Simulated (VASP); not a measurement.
Run report: Al, potential calculation

- system: Al (Fm-3m, 1 atom in the cell)
- method: Kohn-Sham DFT of a periodic cell, PBE, VASP PAW PBE potentials, recommended, no spin polarisation (VASP 6.6.1)

The structure was built on a prototype by a generator; it need not be a known phase.

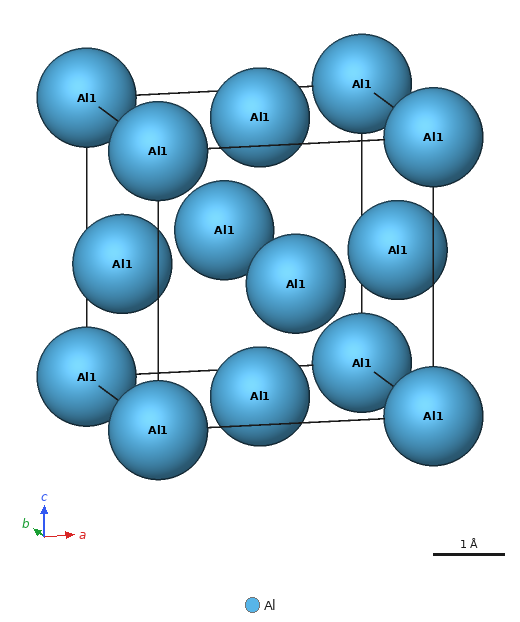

**Figure 1.** The input geometry (spheres-only view of the cell 4 times as large as that of the calculation, set on its symmetry axes, seen slightly off an axis; atoms are numbered from 1 in the order of the input).

**INCAR**
```
SYSTEM = Al
ALGO = Normal ; EDIFF = 1E-6
ENCUT = 700 ; GGA = PE
ISIF = 2 ; ISMEAR = 1
LASPH = .True. ; LCHARG = .True.
LREAL = .False. ; LVHAR = .True.
LWAVE = .False. ; NELM = 100
PREC = Accurate ; SIGMA = 0.1
```

**KPOINTS**
```
k-points
0
Gamma
  18 18 18
  0 0 0
```

**POSCAR**
```
Al                                      
1.0
   -0.0000000000      2.0206175394      2.0206175394
    2.0206175394     -0.0000000000      2.0206175394
    2.0206175394      2.0206175394     -0.0000000000
  Al            
     1
Direct
     0.0000000000000000    0.0000000000000000    0.0000000000000000
```

Launch command:
```bash
cat potpaw_PBE.64/Al/POTCAR > POTCAR
mpirun -np 1 vasp_std > vasp.out
```

**OSZICAR**
```
N       E                     dE             d eps       ncg     rms          rms(c)
DAV:   1    -0.952113717624E+00   -0.95211E+00   -0.10304E+03  1975   0.438E+02
DAV:   2    -0.374105196188E+01   -0.27889E+01   -0.25727E+01  2415   0.361E+01
DAV:   3    -0.376559250664E+01   -0.24541E-01   -0.24174E-01  2675   0.410E+00
DAV:   4    -0.376566744749E+01   -0.74941E-04   -0.74936E-04  2565   0.225E-01
DAV:   5    -0.376566792813E+01   -0.48064E-06   -0.48063E-06  2655   0.150E-02    0.130E+00
DAV:   6    -0.375269168882E+01    0.12976E-01   -0.16489E-03  2350   0.313E-01    0.757E-01
DAV:   7    -0.374323786061E+01    0.94538E-02   -0.49453E-03  2350   0.509E-01    0.145E-01
DAV:   8    -0.374323390197E+01    0.39586E-05   -0.23429E-05  2435   0.524E-02    0.725E-03
DAV:   9    -0.374323237716E+01    0.15248E-05   -0.99576E-07  2400   0.696E-03    0.112E-03
DAV:  10    -0.374323199531E+01    0.38184E-06   -0.57992E-09  1355   0.844E-04
   1 F= -.37432320E+01 E0= -.37429974E+01  d E =-.703895E-03
```

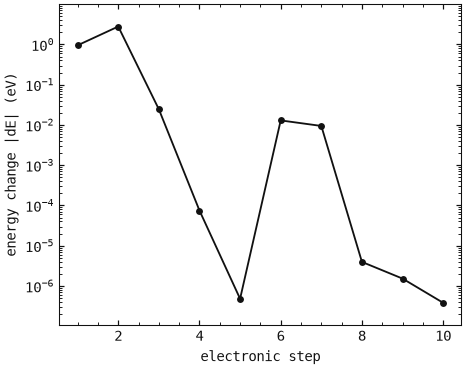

**Figure 2.** Convergence of the self-consistent field: energy change |dE| against the electronic step. It takes 10 electronic steps. The density is held fixed in the first few steps, and dE rises again when its update begins.

**Parts of OUTCAR**
```
SYSTEM = Al
   EDIFF = 1E-6
   ENCUT = 700
   GGA = PE
   ISIF = 2
   ISMEAR = 1
   LASPH = .True.
   LREAL = .False.
   NELM = 100
   PREC = Accurate

 ion  position               nearest neighbor table
   1  0.000  0.000  0.000-

  LATTYP: Found a face centered cubic cell.
 ALAT       =     4.0412350788

  Lattice vectors:

 A1 = (   0.0000000000,   2.0206175394,   2.0206175394)
 A2 = (   2.0206175394,   0.0000000000,   2.0206175394)
 A3 = (   2.0206175394,   2.0206175394,   0.0000000000)

Analysis of symmetry for initial positions (statically):
=====================================================================
 Subroutine PRICEL returns:
 Original cell was already a primitive cell.

 Routine SETGRP: Setting up the symmetry group for a
 face centered cubic supercell.

 Subroutine GETGRP returns: Found 48 space group operations
 (whereof 48 operations were pure point group operations)
 out of a pool of 48 trial point group operations.

The static configuration has the point symmetry O_h .

Analysis of symmetry for dynamics (positions and initial velocities):
=====================================================================
 Subroutine PRICEL returns:
 Original cell was already a primitive cell.

 Routine SETGRP: Setting up the symmetry group for a
 face centered cubic supercell.

 Subroutine GETGRP returns: Found 48 space group operations
 (whereof 48 operations were pure point group operations)
 out of a pool of 48 trial point group operations.

The dynamic configuration has the point symmetry O_h .

 Subroutine INISYM returns: Found 48 space group operations
 (whereof 48 operations are pure point group operations),
 and found     1 'primitive' translations

----------------------------------------------------------------------------------------

                                     Primitive cell

  volume of cell :      16.4999

  direct lattice vectors                    reciprocal lattice vectors
     0.000000000  2.020617539  2.020617539    -0.247449104  0.247449104  0.247449104
     2.020617539  0.000000000  2.020617539     0.247449104 -0.247449104  0.247449104
     2.020617539  2.020617539  0.000000000     0.247449104  0.247449104 -0.247449104

  length of vectors
     2.857584729  2.857584729  2.857584729     0.428594421  0.428594421  0.428594421

  position of ions in fractional coordinates (direct lattice)
     0.000000000  0.000000000  0.000000000

  ion indices of the primitive-cell ions
   primitive index   ion index
                 1           1

----------------------------------------------------------------------------------------

 KPOINTS: k-points

Automatic generation of k-mesh.
 Grid dimensions read from file:
 generate k-points for:   18   18   18

 Generating k-lattice:

  Cartesian coordinates                     Fractional coordinates (reciprocal lattice)
    -0.013747172  0.013747172  0.013747172     0.055555556  0.000000000  0.000000000
     0.013747172 -0.013747172  0.013747172     0.000000000  0.055555556  0.000000000
     0.013747172  0.013747172 -0.013747172     0.000000000  0.000000000  0.055555556

  Length of vectors
     0.023810801  0.023810801  0.023810801

  Shift w.r.t. Gamma in fractional coordinates (k-lattice)
     0.000000000  0.000000000  0.000000000

 Subroutine IBZKPT returns following result:
 ===========================================

 Found    195 irreducible k-points:

 Following reciprocal coordinates:
            Coordinates               Weight
  0.000000  0.000000  0.000000      1.000000
  0.055556  0.000000  0.000000      8.000000
  0.111111  0.000000  0.000000      8.000000
  0.166667  0.000000  0.000000      8.000000
  0.222222  0.000000  0.000000      8.000000
  0.277778  0.000000  0.000000      8.000000
  0.333333  0.000000  0.000000      8.000000
  0.388889  0.000000  0.000000      8.000000
  0.444444  0.000000  0.000000      8.000000
  0.500000  0.000000  0.000000      4.000000
  0.055556  0.055556  0.000000      6.000000
  0.111111  0.055556  0.000000     24.000000
  0.166667  0.055556  0.000000     24.000000
  0.222222  0.055556  0.000000     24.000000
  0.277778  0.055556  0.000000     24.000000
  0.333333  0.055556  0.000000     24.000000
  0.388889  0.055556  0.000000     24.000000
  0.444444  0.055556  0.000000     24.000000
  0.500000  0.055556  0.000000     24.000000
 -0.444444  0.055556  0.000000     24.000000
 -0.388889  0.055556  0.000000     24.000000
 -0.333333  0.055556  0.000000     24.000000
 -0.277778  0.055556  0.000000     24.000000
 -0.222222  0.055556  0.000000     24.000000
 [... further k-points ...]
   k-points           NKPTS =    195   k-points in BZ     NKDIM =    195   number of bands    NBANDS=      5
   number of dos      NEDOS =    301   number of ions     NIONS =      1
   total plane-waves  NPLWV =  21952
   dimension x,y,z NGX =    28 NGY =   28 NGZ =   28
   dimension x,y,z NGXF=    56 NGYF=   56 NGZF=   56
   ions per type =               1
   NGX,Y,Z   is equivalent  to a cutoff of  16.29, 16.29, 16.29 a.u.
   NGXF,Y,Z  is equivalent  to a cutoff of  32.58, 32.58, 32.58 a.u.
 SYSTEM =  Al
   PREC   = accura    normal or accurate (medium, high low for compatibility)
   ISTART =      0    job   : 0-new  1-cont  2-samecut
   ICHARG =      2    charge: 1-file 2-atom 10-const
   ISPIN  =      1    spin polarized calculation?
   LNONCOLLINEAR =      F non collinear calculations
   LSORBIT =      F    spin-orbit coupling
   LASPH  =      T    aspherical Exc in radial PAW
   ENCUT  =  700.0 eV  51.45 Ry    7.17 a.u.   6.16  6.16  6.16*2*pi/ulx,y,z
   NELM   =    100;   NELMIN=  2; NELMDL= -5     # of ELM steps
   EDIFF  = 0.1E-05   stopping-criterion for ELM
   LREAL  =      F    real-space projection
   EDIFFG = 0.1E-04   stopping-criterion for IOM
   NSW    =      0    number of steps for IOM
   IBRION =     -1    ionic relax: 0-MD 1-quasi-New 2-CG
   NFREE  =      0    steps in history (QN), initial steepest desc. (CG)
   ISIF   =      2    stress and relaxation
   ISYM   =      2    0-nonsym 1-usesym 2-fastsym
   POTIM  = 0.5000    time-step for ionic-motion
   TEBEG  =    0.0;   TEEND  =   0.0 temperature during run
   PSTRESS=    0.0 pullay stress
   NELECT =       3.0000    total number of electrons
   NUPDOWN=      -1.0000    fix difference up-down
   EMIN   =  10.00;   EMAX   =-10.00  energy-range for DOS
   EFERMI =   0.00;   METHOD = LEGACY
   ISMEAR =     1;   SIGMA  =   0.10  broadening in eV -4-tet -1-fermi 0-gaus
   EFERMI_NEDOS =   21; number of points for ismear=-14 and -15
   IALGO  =     38    algorithm
   IMIX   =      4    mixing-type and parameters
     AMIX     =   0.40;   BMIX     =  1.00
     AMIX_MAG =   1.60;   BMIX_MAG =  1.00
  volume/ion in A,a.u.               =      16.50       111.35
  Fermi-wavevector in a.u.,A,eV,Ry     =   0.927444  1.752615 11.703089  0.860153
  Thomas-Fermi vector in A             =   2.053515
   LORBIT       =      0    0 simple, 1 ext, 2 COOP (PROOUT), +10 PAW based schemes
   GGA     = PE    functional components
   LHFCALC =     F    Hartree Fock is set to
   AEXX    =    0.0000 exact exchange contribution
   IVDW    =     0    specifies the selected vdW correction
   LEPSILON=     F    determine dielectric tensor
   LRPA    =     F    only Hartree local field effects (RPA)
 non-spin polarized calculation
 Methfessel and Paxton  Order N= 1 SIGMA  =   0.10
  energy-cutoff  :      700.00
  volume of cell :       16.50
 maximum number of plane-waves:       725
 NGX is ok and might be reduce to    28
   NGX = 13   NGY = 13   NGZ = 13

 number of electron       3.0000000 magnetization

 Free energy of the ion-electron system (eV)
  ---------------------------------------------------
  ext. energy  EPLUGINS =         0.00000000
  ---------------------------------------------------
  free energy    TOTEN  =        -3.74323200 eV

  energy without entropy =       -3.74252810  energy(sigma->0) =       -3.74299736

 E-fermi :   7.9923     XC(G=0): -10.1966     alpha+bet :-14.8764

 val. band max:        7.9921524380   @ k =  -0.2778   0.5000   0.2222
 cond. band min:       8.0057309813   @ k =  -0.4444   0.3333   0.1111
 fundamental gap:      0.0135785433
 Fermi energy:         7.9922573826

 k-point     1 :       0.0000    0.0000    0.0000
  band No.  band energies     occupation
      1      -3.1344      2.00000
      2      20.6193      0.00000
      3      20.6193      0.00000
      4      20.6193      0.00000
      5      22.1113      0.00000

 k-point     2 :       0.0556    0.0000    0.0000
  band No.  band energies     occupation
      1      -3.0505      2.00000
      2      19.1015      0.00000
      3      20.3072      0.00000
      4      20.3072      0.00000
      5      22.5541      0.00000

 k-point     3 :       0.1111    0.0000    0.0000
  band No.  band energies     occupation
      1      -2.7990      2.00000
      2      16.8789      0.00000
      3      19.7955      0.00000
      4      19.7955      0.00000
      5      22.7496      0.00000

 k-point     4 :       0.1667    0.0000    0.0000
  band No.  band energies     occupation
      1      -2.3809      2.00000
      2      14.6419      0.00000
      3      19.3499      0.00000
      4      19.3499      0.00000
      5      22.5873      0.00000

 k-point     5 :       0.2222    0.0000    0.0000
  band No.  band energies     occupation
      1      -1.7977      2.00000
      2      12.4809      0.00000
      3      19.0226      0.00000
      4      19.0226      0.00000
      5      22.4169      0.00000

 k-point     6 :       0.2778    0.0000    0.0000
  band No.  band energies     occupation
      1      -1.0513      2.00000
      2      10.4270      0.00000
      3      18.8273      0.00000
      4      18.8273      0.00000
      5      22.2792      0.00000

 k-point     7 :       0.3333    0.0000    0.0000
  band No.  band energies     occupation
      1      -0.1443      2.00000
      2       8.4957     -0.00000
      3      18.7691      0.00000
      4      18.7691      0.00000
      5      21.3627      0.00000

 k-point     8 :       0.3889    0.0000    0.0000
  band No.  band energies     occupation
      1       0.9204      2.00000
      2       6.6963      2.00000
      3      18.8503      0.00000
      4      18.8503      0.00000
      5      20.5834      0.00000

 k-point     9 :       0.4444    0.0000    0.0000
  band No.  band energies     occupation
      1       2.1385      2.00000
      2       5.0364      2.00000
      3      19.0717      0.00000
      4      19.0717      0.00000
      5      19.9401      0.00000

 k-point    10 :       0.5000    0.0000    0.0000
  band No.  band energies     occupation
      1       3.4070      2.00000
      2       3.6204      2.00000
      3      19.4100      0.00000
      4      19.4128      0.00000
      5      19.4608      0.00000

 k-point    11 :       0.0556    0.0556    0.0000
  band No.  band energies     occupation
      1      -3.0225      2.00000
      2      19.5937      0.00000
      3      19.5937      0.00000
      4      19.8582      0.00000
      5      21.8420      0.00000

 k-point    12 :       0.1111    0.0556    0.0000
  band No.  band energies     occupation
      1      -2.8269      2.00000
      2      17.6439      0.00000
      3      18.9524      0.00000
      4      19.9145      0.00000
      5      22.0032      0.00000

 k-point    13 :       0.1667    0.0556    0.0000
  band No.  band energies     occupation
      1      -2.4644      2.00000
      2      15.4254      0.00000
      3      18.4316      0.00000
      4      19.6662      0.00000
      5      22.6632      0.00000

 k-point    14 :       0.2222    0.0556    0.0000
  band No.  band energies     occupation
      1      -1.9363      2.00000
      2      13.2466      0.00000
      3      18.0441      0.00000
      4      19.3677      0.00000
      5      22.0679      0.00000

 k-point    15 :       0.2778    0.0556    0.0000
  band No.  band energies     occupation
      1      -1.2445      2.00000
      2      11.1610      0.00000
      3      17.7946      0.00000
      4      19.1544      0.00000
      5      21.0051      0.00000

 k-point    16 :       0.3333    0.0556    0.0000
  band No.  band energies     occupation
      1      -0.3911      2.00000
      2       9.1911     -0.00000
      3      17.6850      0.00000
      4      19.0635      0.00000
      5      20.0341      0.00000

 k-point    17 :       0.3889    0.0556    0.0000
  band No.  band energies     occupation
      1       0.6208      2.00000
      2       7.3491      2.00000
      3      17.7164      0.00000
      4      19.0948      0.00000
      5      19.2060      0.00000

 k-point    18 :       0.4444    0.0556    0.0000
  band No.  band energies     occupation
      1       1.7877      2.00000
      2       5.6434      2.00000
      3      17.8896      0.00000
      4      18.4835      0.00000
      5      19.3005      0.00000

 k-point    19 :       0.5000    0.0556    0.0000
  band No.  band energies     occupation
      1       3.0992      2.00000
      2       4.0866      2.00000
      3      17.9226      0.00000
      4      18.2049      0.00000
      5      19.6300      0.00000

 k-point    20 :      -0.4444    0.0556    0.0000
  band No.  band energies     occupation
      1       2.6484      2.00000
      2       4.5864      2.00000
      3      17.5053      0.00000
      4      18.6621      0.00000
      5      20.1029      0.00000

 k-point    21 :      -0.3889    0.0556    0.0000
  band No.  band energies     occupation
      1       1.3818      2.00000
      2       6.1961      2.00000
      3      17.2328      0.00000
      4      19.2585      0.00000
      5      20.1369      0.00000

 k-point    22 :      -0.3333    0.0556    0.0000
  band No.  band energies     occupation
      1       0.2661      2.00000
      2       7.9477      1.67789
      3      17.1054      0.00000
      4      19.9138      0.00000
      5      20.0917      0.00000

 k-point    23 :      -0.2778    0.0556    0.0000
  band No.  band energies     occupation
      1      -0.6933      2.00000
      2       9.8326     -0.00000
      3      17.1228      0.00000
      4      19.9937      0.00000
      5      20.8937      0.00000

 k-point    24 :      -0.2222    0.0556    0.0000
  band No.  band energies     occupation
      1      -1.4932      2.00000
      2      11.8409      0.00000
      3      17.2848      0.00000
      4      20.1363      0.00000
      5      21.8819      0.00000

 [... further k-points ...]

------------------------ aborting loop because EDIFF is reached ----------------------------------------

  FORCE on cell =-STRESS in cart. coord.  units (eV):
  Direction    XX          YY          ZZ          XY          YZ          ZX
  --------------------------------------------------------------------------------------
  -------------------------------------------------------------------------------------
  Total        0.0002525      0.0002525      0.0002525      0.0000000      0.0000000     -0.0000000
  in kB        0.0245186      0.0245186      0.0245186      0.0000000      0.0000000     -0.0000000
  external PRESSURE =       0.0245186 kB  Pullay stress =       0.0000000 kB

 VOLUME and BASIS-vectors are now :
 -----------------------------------------------------------------------------
  energy-cutoff  :      700.00
  volume of cell :       16.50
      direct lattice vectors                 reciprocal lattice vectors
     0.000000000  2.020617539  2.020617539    -0.247449104  0.247449104  0.247449104
     2.020617539  0.000000000  2.020617539     0.247449104 -0.247449104  0.247449104
     2.020617539  2.020617539  0.000000000     0.247449104  0.247449104 -0.247449104

 POSITION                                       TOTAL-FORCE (eV/Angst)
 -----------------------------------------------------------------------------------
      0.00000      0.00000      0.00000         0.000000      0.000000      0.000000
 -----------------------------------------------------------------------------------
    total drift:                                0.000000     -0.000000     -0.000000

  FREE ENERGIE OF THE ION-ELECTRON SYSTEM (eV)
  ---------------------------------------------------
  free  energy   TOTEN  =        -3.7432319953 eV

  energy  without entropy=       -3.7425281000  energy(sigma->0) =       -3.74299736
```

**CONTCAR**
```
Al
   1.00000000000000
     0.0000000000000000    2.0206175393999999    2.0206175393999999
     2.0206175393999999    0.0000000000000000    2.0206175393999999
     2.0206175393999999    2.0206175393999999    0.0000000000000000
  Al
     1
Direct
     0.0000000000000000    0.0000000000000000    0.0000000000000000

  0.00000000E+00  0.00000000E+00  0.00000000E+00
```

**Key numbers**

```json
{"quantity": "outcome", "value": "converged"}
{"quantity": "space group (tolerance 0.01 Å)", "value": "Fm-3m (225)"}
{"quantity": "electrons treated", "value": "3"}
{"quantity": "free energy", "value": "−3.7432 eV"}
{"quantity": "Fermi energy of the self-consistent step", "value": "7.992 eV"}
{"quantity": "gap on the k-point mesh", "value": "none (metallic)"}
{"quantity": "pressure", "value": "0.00 GPa"}
{"quantity": "largest force (length of the vector)", "value": "under 0.001 eV/Å"}
{"quantity": "hardware", "value": "1 thread of Intel Xeon @ 2.50GHz (Skylake/Cascade Lake), 96 GiB of memory available, shared host"}
{"quantity": "wall time", "value": "21 s"}
{"quantity": "peak memory", "value": "0.16 GiB"}
```
